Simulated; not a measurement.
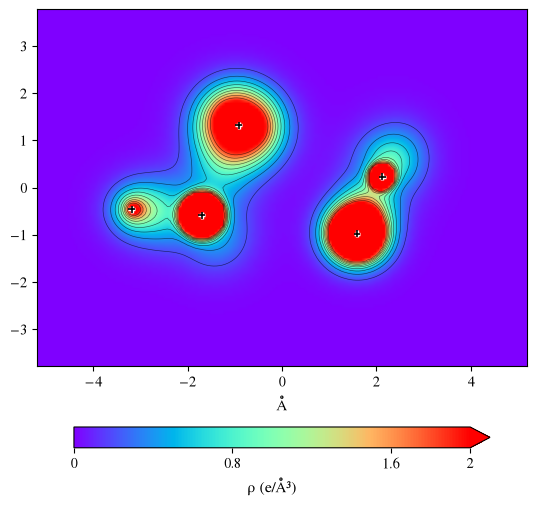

The total electron density on a plane through atoms (crosses mark nuclei in the plane).

Computed with RKS PBE0-D4/def2-TZVPP.

Candidates:
A. C2H8Si···HCl
B. H6NSi···HS
C. CH3BF2···ClH3Si

Question: Which system is this?

Answer: Candidate C: CH3BF2···ClH3Si on the plane of atoms Cl6, Si5 and H9, which holds B, F, Si, Cl and H. B1···Cl6 (3.23 Å): the density falls to about 0.05 e/Å³ on the way; a weak contact between the two molecules. B–F (1.33 Å): the density is about 2.2 e/Å³ at the midpoint.

Cost: 3 timed runs behind this (PBE0-D4/def2-TZVPP) needed 1.9 to 2.5 s of wall time each, on 4 to 8 threads of Arm Neoverse V1 or Arm Neoverse V2. Shared hosts; development build.
